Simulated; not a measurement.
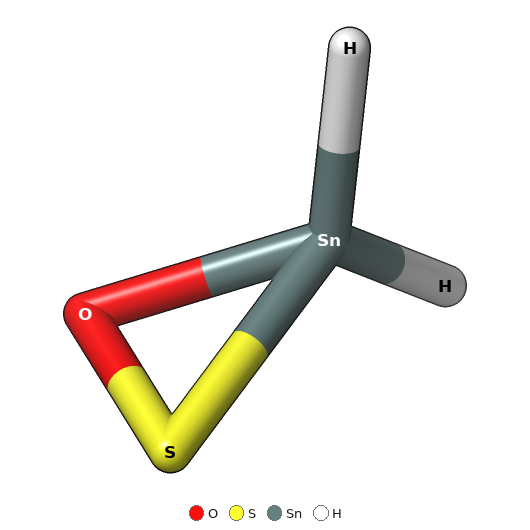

A stick model of a molecule.

The computed structure is the end point of a PBE0-D4/def2-TZVP optimisation. No frequency run is at hand to confirm it as a minimum.

Identify the structure.

Formula H₂OSSn. SMILES: `[O]1[S][SnH2]1`. The point group is Cs.

The parts below concern this one geometry. Atoms keep their numbers from picture to picture.

## Geometry

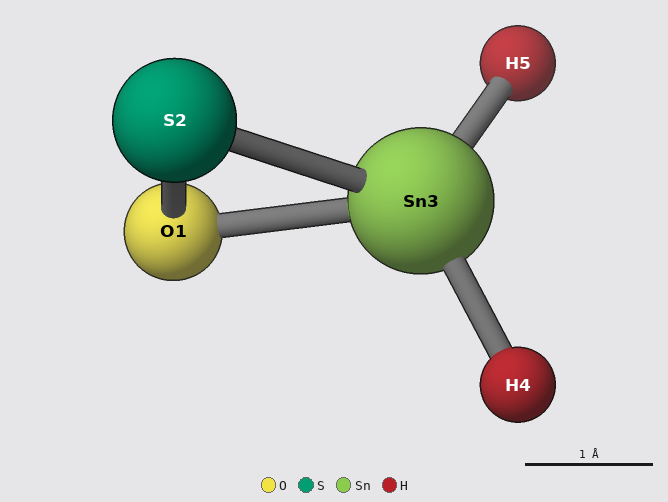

The atoms are numbered. No frequency run is at hand to confirm it as a minimum.

Estimate the angles S2–O1–Sn3, O1–S2–Sn3, O1–Sn3–S2, O1–Sn3–H4, S2–Sn3–H4, H4–Sn3–H5.

| angle | degrees |
| --- | --- |
| S2–O1–Sn3 | 75.8 |
| O1–S2–Sn3 | 57.3 |
| O1–Sn3–S2 | 46.9 |
| O1–Sn3–H4 | 112.8 |
| S2–Sn3–H4 | 119.7 |
| H4–Sn3–H5 | 120.0 |

## Charges

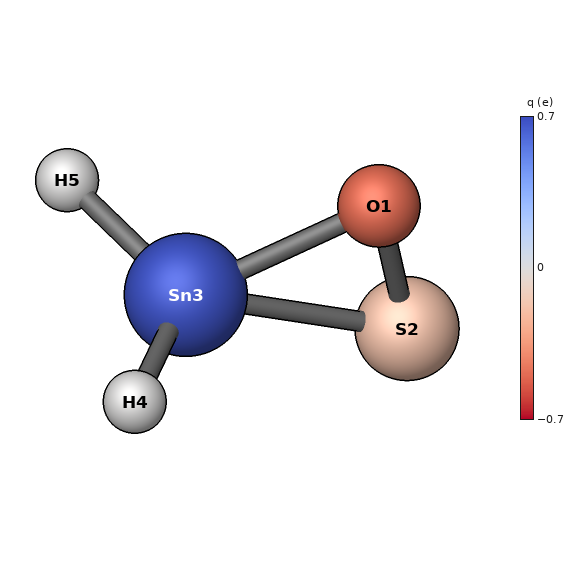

Atoms are coloured by their Mulliken charges. No frequency run is at hand to confirm it as a minimum. Properties computed with RKS PBE0-D4/def2-TZVP, core potentials on Sn.

Which atom carries the highest charge (most positive or least negative)?

Answer. Sn3 (0.67 e).

And the lowest?

Answer. O1 (−0.49 e).

List the Mulliken charges.

```csv
atom,value (e)
O1,−0.49
S2,−0.17
Sn3,0.67
H4,0.00
H5,0.00
```

## Electronic properties

No frequency run is at hand to confirm it as a minimum. Level of theory: RKS PBE0-D4/def2-TZVPP, core potentials on Sn.

Give the HOMO energy (Kohn–Sham orbital) at this level.

Answer. −6.08 eV.

What is the HOMO–LUMO gap?

Answer. 4.07 eV.

## Dipole moment

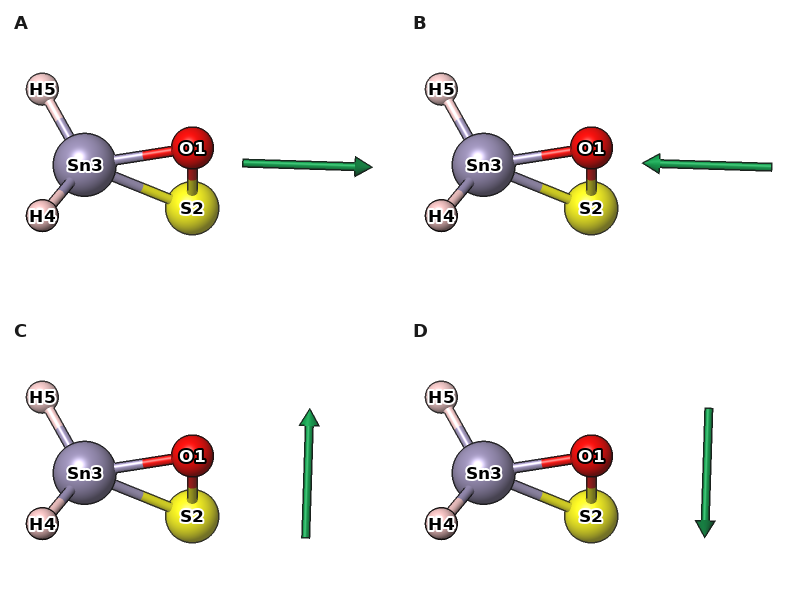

The same molecule four times, each with an arrow. No frequency run is at hand to confirm it as a minimum. Properties computed with RKS PBE0-D4/def2-TZVP, core potentials on Sn.

Which arrow points along the dipole moment, from the negative to the positive end?

Answer. B. The dipole moment is 4.00 D; it points from the side of O1, S2 to the side of H4, H5 (the outermost atoms at the two ends).

Mulliken values depend strongly on the basis set and can even reverse the polarity of a bond.

Wall times with 5 atoms in the input: PBE0-D4/def2-TZVPP, 1.9 s; PBE0-D4/def2-TZVP relaxation, 22 s. They ran on 2 threads of AMD EPYC 7R32. Launch command: `dft run in.yaml --threads 2 --pin off --events-out ev --progress --plain --max-ram 4352MiB`. Each time covers all that its run computed. The hosts were shared with other jobs. The program was a development build.
